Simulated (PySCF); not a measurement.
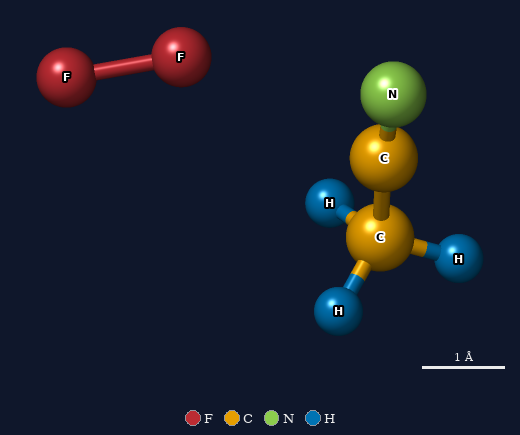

Fig. 1: The input geometry (ball-and-stick view, seen at a tilt).

# C2H3F2N: geometry relaxation

C2H3F2N, SMILES FF.CC#N, computed with PBE0-D3(BJ)/def2-SVPD geometry optimisation, gas phase (PySCF 2.14.0).

## The program's output
```
step   0  E = -331.66827767  max force = 0.038874
step   1  E = -331.67055732  max force = 0.032401
step   2  E = -331.65918020  max force = 0.065898
step   3  E = -331.66991170  max force = 0.032335
step   4  E = -331.67195641  max force = 0.005063
step   5  E = -331.67200872  max force = 0.001285
step   6  E = -331.67202002  max force = 0.000800
step   7  E = -331.67207213  max force = 0.000931
step   8  E = -331.67210082  max force = 0.001523
step   9  E = -331.67212997  max force = 0.001617
step  10  E = -331.67215826  max force = 0.000949
step  11  E = -331.67217826  max force = 0.000320
step  12  E = -331.67218485  max force = 0.000337
optimisation converged
```

## Trajectory as extended XYZ (Å, eV, eV/Å), 13 frames, from step=0 to step=12
```
8
Properties=species:S:1:pos:R:3:forces:R:3 step=0 energy=-9025.15353
F     1.0250   -0.1060    0.0011   -1.5851  -0.3245  -0.1477
F    -0.3621   -0.4020   -0.1290    1.5675   0.3282   0.1523
C    -3.1308    1.9952    0.8373    1.9990   0.2912   0.2454
C    -3.3638    1.2431    2.0298   -0.4990  -0.0711  -0.0144
N    -3.6281    0.6345    2.9682   -0.0256  -0.4589   0.7527
H    -2.7168    2.9779    1.1207   -0.0577  -0.0715  -0.1802
H    -2.3684    1.4625    0.2422   -0.1473   0.1960  -0.0736
H    -4.0101    2.1348    0.2646   -1.2517   0.1105  -0.7346
8
Properties=species:S:1:pos:R:3:forces:R:3 step=1 energy=-9025.21557
F     0.9094    0.0692   -0.0061    1.6481   0.9146   0.1609
F    -0.2568   -0.5740   -0.1191   -1.6661  -0.9029  -0.1548
C    -3.1005    1.9974    0.8394    0.1409   0.0211   0.0375
C    -3.3810    1.2319    2.0384   -0.1148  -0.0328   0.0099
N    -3.6319    0.6198    2.9855    0.0348  -0.0383   0.0725
H    -2.7019    2.9830    1.1085    0.0099   0.0610  -0.0005
H    -2.3551    1.4747    0.2281    0.0304  -0.0294  -0.0593
H    -4.0163    2.1317    0.2546   -0.0832   0.0068  -0.0662
8
Properties=species:S:1:pos:R:3:forces:R:3 step=2 energy=-9024.90598
F     0.9926    0.1155    0.0024   -3.3886  -1.8386  -0.3213
F    -0.3474   -0.6155   -0.1250    3.3698   1.8486   0.3274
C    -3.0944    1.9953    0.8390    0.0548   0.0040   0.0126
C    -3.3828    1.2279    2.0386   -0.0495  -0.0023  -0.0176
N    -3.6297    0.6158    2.9873    0.0295  -0.0020   0.0078
H    -2.6971    2.9837    1.1072   -0.0057  -0.0081   0.0007
H    -2.3493    1.4714    0.2248   -0.0028  -0.0019   0.0039
H    -4.0110    2.1301    0.2501   -0.0076   0.0003  -0.0135
8
Properties=species:S:1:pos:R:3:forces:R:3 step=3 energy=-9025.19800
F     0.9514    0.0923   -0.0019   -1.6627  -0.9049  -0.1591
F    -0.3013   -0.5955   -0.1225    1.6441   0.9158   0.1652
C    -3.0979    1.9969    0.8393    0.0785   0.0061   0.0248
C    -3.3832    1.2299    2.0392   -0.0719  -0.0146  -0.0053
N    -3.6306    0.6176    2.9877    0.0347  -0.0039   0.0136
H    -2.7000    2.9844    1.1080   -0.0036   0.0094  -0.0013
H    -2.3527    1.4733    0.2259    0.0026  -0.0084  -0.0139
H    -4.0147    2.1316    0.2519   -0.0217   0.0004  -0.0240
8
Properties=species:S:1:pos:R:3:forces:R:3 step=4 energy=-9025.25364
F     0.9274    0.0819   -0.0038   -0.2603  -0.1355  -0.0233
F    -0.2836   -0.5812   -0.1184    0.2422   0.1465   0.0293
C    -3.0936    1.9950    0.8387    0.0432   0.0026   0.0111
C    -3.3831    1.2275    2.0381   -0.0427  -0.0032  -0.0148
N    -3.6288    0.6154    2.9871    0.0266  -0.0005   0.0055
H    -2.6965    2.9832    1.1076   -0.0041  -0.0055   0.0010
H    -2.3484    1.4708    0.2251   -0.0026  -0.0037   0.0023
H    -4.0098    2.1302    0.2490   -0.0022  -0.0005  -0.0112
8
Properties=species:S:1:pos:R:3:forces:R:3 step=5 energy=-9025.25506
F     0.9200    0.0811   -0.0039    0.0483   0.0333   0.0060
F    -0.2848   -0.5752   -0.1155   -0.0661  -0.0226   0.0001
C    -3.0887    1.9925    0.8374    0.0163  -0.0008   0.0029
C    -3.3823    1.2249    2.0357   -0.0252  -0.0029  -0.0088
N    -3.6255    0.6130    2.9856    0.0167  -0.0010   0.0028
H    -2.6919    2.9801    1.1079    0.0009  -0.0016   0.0010
H    -2.3429    1.4671    0.2258    0.0037  -0.0033   0.0009
H    -4.0030    2.1288    0.2446    0.0054  -0.0012  -0.0048
8
Properties=species:S:1:pos:R:3:forces:R:3 step=6 energy=-9025.25537
F     0.9172    0.0825   -0.0035    0.0236   0.0199   0.0038
F    -0.2896   -0.5720   -0.1133   -0.0411  -0.0094   0.0022
C    -3.0845    1.9902    0.8362    0.0086  -0.0017   0.0004
C    -3.3811    1.2226    2.0337   -0.0149  -0.0023  -0.0060
N    -3.6231    0.6109    2.9840    0.0107  -0.0013   0.0012
H    -2.6877    2.9775    1.1079    0.0022  -0.0013   0.0005
H    -2.3378    1.4642    0.2263    0.0048  -0.0022   0.0010
H    -3.9972    2.1274    0.2410    0.0062  -0.0016  -0.0032
8
Properties=species:S:1:pos:R:3:forces:R:3 step=7 energy=-9025.25679
F     0.8923    0.0932   -0.0004   -0.0478  -0.0176  -0.0013
F    -0.3261   -0.5461   -0.0955    0.0323   0.0259   0.0072
C    -3.0505    1.9717    0.8265   -0.0279  -0.0042  -0.0123
C    -3.3690    1.2042    2.0184    0.0479   0.0006   0.0114
N    -3.6064    0.5933    2.9704   -0.0266  -0.0040  -0.0083
H    -2.6540    2.9565    1.1074    0.0073  -0.0004  -0.0022
H    -2.2966    1.4417    0.2293    0.0085   0.0037   0.0014
H    -3.9512    2.1153    0.2144    0.0065  -0.0040   0.0042
8
Properties=species:S:1:pos:R:3:forces:R:3 step=8 energy=-9025.25757
F     0.8679    0.1033    0.0030   -0.0634  -0.0246  -0.0013
F    -0.3589   -0.5225   -0.0790    0.0508   0.0299   0.0068
C    -3.0183    1.9550    0.8177   -0.0399  -0.0037  -0.0161
C    -3.3540    1.1870    2.0045    0.0783   0.0019   0.0204
N    -3.5940    0.5760    2.9558   -0.0449  -0.0050  -0.0141
H    -2.6223    2.9379    1.1056    0.0075   0.0002  -0.0031
H    -2.2579    1.4229    0.2306    0.0080   0.0061   0.0006
H    -3.9093    2.1027    0.1927    0.0036  -0.0048   0.0067
8
Properties=species:S:1:pos:R:3:forces:R:3 step=9 energy=-9025.25836
F     0.8361    0.1168    0.0081   -0.0563  -0.0201   0.0001
F    -0.3985   -0.4952   -0.0587    0.0492   0.0195   0.0047
C    -2.9773    1.9353    0.8068   -0.0355  -0.0013  -0.0130
C    -3.3306    1.1656    1.9874    0.0832   0.0020   0.0231
N    -3.5821    0.5530    2.9347   -0.0478  -0.0042  -0.0173
H    -2.5831    2.9167    1.1023    0.0041   0.0010  -0.0027
H    -2.2095    1.4029    0.2300    0.0043   0.0069  -0.0008
H    -3.8589    2.0860    0.1694   -0.0011  -0.0038   0.0058
8
Properties=species:S:1:pos:R:3:forces:R:3 step=10 energy=-9025.25913
F     0.8126    0.1277    0.0128   -0.0261  -0.0053   0.0018
F    -0.4229   -0.4814   -0.0449    0.0236  -0.0002   0.0024
C    -2.9491    1.9243    0.7996   -0.0139   0.0014  -0.0035
C    -3.3091    1.1510    1.9759    0.0488   0.0008   0.0139
N    -3.5777    0.5350    2.9162   -0.0268  -0.0028  -0.0129
H    -2.5575    2.9055    1.0993   -0.0011   0.0015  -0.0008
H    -2.1768    1.3950    0.2261   -0.0005   0.0055  -0.0024
H    -3.8276    2.0746    0.1582   -0.0041  -0.0010   0.0016
8
Properties=species:S:1:pos:R:3:forces:R:3 step=11 energy=-9025.25967
F     0.8036    0.1339    0.0160    0.0068   0.0110   0.0029
F    -0.4249   -0.4872   -0.0414   -0.0094  -0.0164   0.0015
C    -2.9419    1.9261    0.7980    0.0105   0.0034   0.0050
C    -3.2962    1.1473    1.9723   -0.0050  -0.0008  -0.0025
N    -3.5793    0.5262    2.9050    0.0057  -0.0024  -0.0017
H    -2.5536    2.9083    1.0985   -0.0044   0.0020   0.0016
H    -2.1692    1.4030    0.2196   -0.0007   0.0010  -0.0042
H    -3.8243    2.0732    0.1614   -0.0035   0.0022  -0.0027
8
Properties=species:S:1:pos:R:3:forces:R:3 step=12 energy=-9025.25985
F     0.7981    0.1383    0.0182    0.0071   0.0115   0.0025
F    -0.4251   -0.4933   -0.0390   -0.0101  -0.0165   0.0021
C    -2.9390    1.9284    0.7969    0.0119   0.0025   0.0037
C    -3.2904    1.1452    1.9690   -0.0174  -0.0009  -0.0080
N    -3.5763    0.5204    2.8985    0.0137  -0.0024   0.0018
H    -2.5530    2.9109    1.0996   -0.0033   0.0014   0.0019
H    -2.1660    1.4091    0.2154   -0.0012   0.0018  -0.0019
H    -3.8230    2.0750    0.1622   -0.0008   0.0027  -0.0020
```

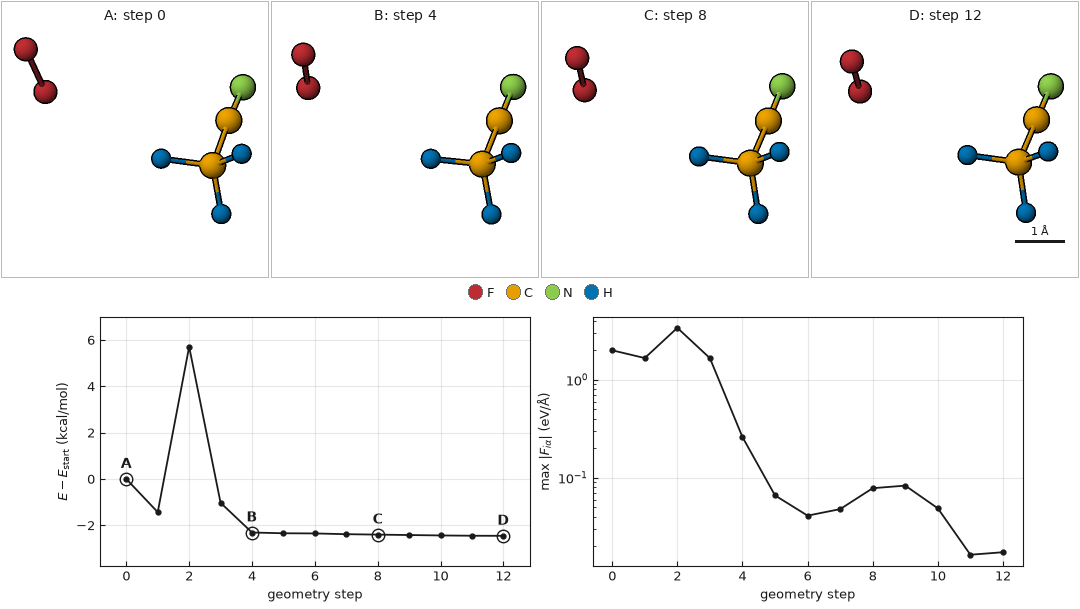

Fig. 2: Frames of the relaxation (ball-and-stick view, seen at a tilt) above the curves, on which the letters mark them (steps are counted from 0).

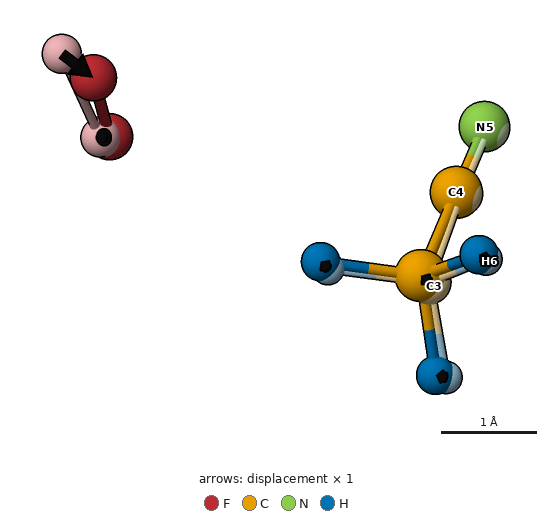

Fig. 3: Start (faint) and end (solid) with the displacements as black arrows, at true length (ball-and-stick view, seen at a tilt). The two geometries are laid on each other by the best rigid fit. The energy falls by 2.45 kcal/mol in 12 geometry steps. The largest force component goes from 2 to 0.017 eV/Å. The largest move after the best rigid fit is that of F1, 0.42 Å. By element the largest moves are F 0.42 Å, H 0.12 Å, C 0.12 Å, N 0.05 Å. Among the contacts that change: F1–F2 1.424 → 1.378 Å, C3–H8 1.059 → 1.098 Å, C3–C4 1.429 → 1.453 Å, C4–N5 1.149 → 1.156 Å. Among the angles that change: C3–C4–N5 176.0° → 179.6°, C4–C3–H8 112.7° → 110.1°. (Atoms are counted from 1 in the order of the input.)

The run was set up as follows.

## Input
```
{"job": {"xc": "PBE0", "basis": "def2-SVPD", "d3": "d3bj", "grid": 2, "kind": "geom", "shake": 0.01}, "charge": 0, "multiplicity": 1, "parts": [{"atoms": "0-1", "charge": 0, "multiplicity": 1}, {"atoms": "2-7", "charge": 0, "multiplicity": 1}]}
F      1.025024    -0.106002     0.001062
F     -0.362058    -0.401970    -0.129049
C     -3.130841     1.995165     0.837338
C     -3.363798     1.243141     2.029793
N     -3.628128     0.634494     2.968243
H     -2.716759     2.977904     1.120695
H     -2.368362     1.462489     0.242191
H     -4.010064     2.134841     0.264630
```

The first line tells a small driver script what to run in PySCF; the rest is the geometry in Å.

Launched with:
```bash
OMP_NUM_THREADS=1 python <driver script> task.json out
```

## Results in brief

| quantity | value |
| --- | --- |
| outcome | converged |
| total energy | −331.672185 hartree |
| dipole moment | 4.02 D |
| point group | C1 |
| hardware | 1 CPU thread, shared host |
| wall time | 64 s |
| peak memory | 0.57 GiB |

Hardware used: one thread of Arm Neoverse V2. The machine was shared with other jobs.
